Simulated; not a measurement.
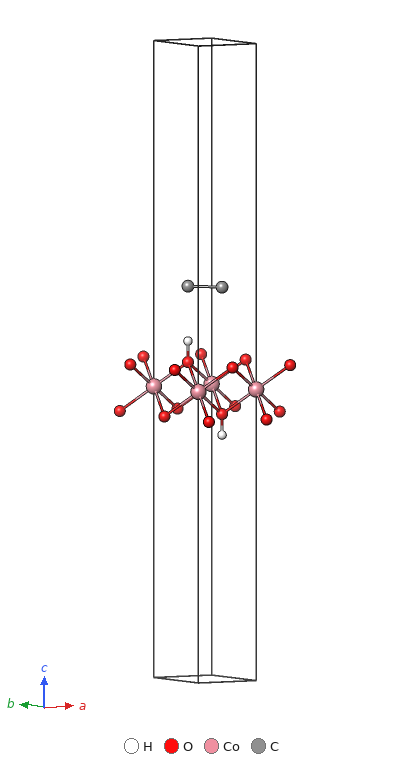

The image is a ball-and-stick drawing of a crystal, viewed from the side at a slight tilt. The wireframe shows the simulation cell. A few atoms beyond the faces are included.

```yaml
crystal:
  lattice:
    - [2.66512, 0.00000, 0.00000]
    - [-1.33256, 2.30807, 0.00000]
    - [0.00000, 0.00000, 28.32887]
  atoms:
    - { symbol: H, position: [0.66667, 0.33333, 0.38391] }
    - { symbol: O, position: [0.66667, 0.33333, 0.41684] }
    - { symbol: Co, position: [0.00000, 0.00000, 0.45710] }
    - { symbol: O, position: [0.33333, 0.66667, 0.49680] }
    - { symbol: H, position: [0.33333, 0.66667, 0.52983] }
    - { symbol: C, position: [0.33333, 0.66667, 0.61609] }
    - { symbol: C, position: [0.66667, 0.33333, 0.61608] }
```

Computational set-up: DFT, PAW plane waves, PBEsol, 420 eV cutoff, k-points on a 14×14×2 grid, Fermi-Dirac smearing of 0.1 eV, no spin polarisation (a spin-restricted run, not always the ground state).

Question: What are the atomic charges by Bader's partition?

Answer: Co +1.21 e; H +0.52 to +0.59 e; C -0.05 e; O -1.11 e.

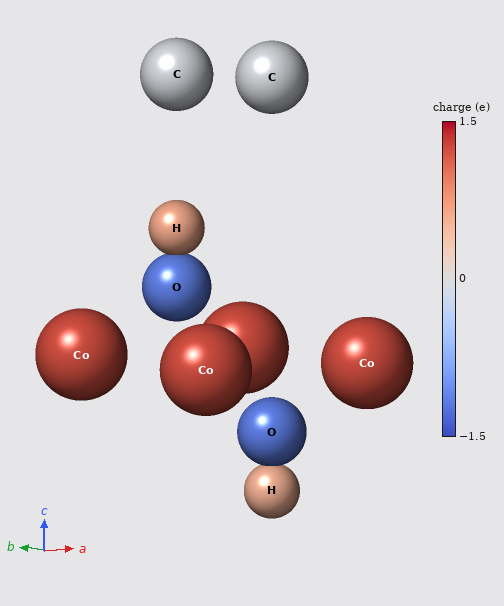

The atoms coloured by those charges.

Shown is a generated cell, made by putting these elements into a known structure type (the compound may or may not exist in this form), as it stood before any relaxation. The program was used for an electronic-structure calculation on it.

At this level of theory the cell isn't at rest (forces up to 3.0 eV/Å), so its distances can differ from those at equilibrium, the more so the softer the solid.

Cost: the run behind this (7 atoms in its input) took 98 s on one thread (processor not recorded). The program was a development build.
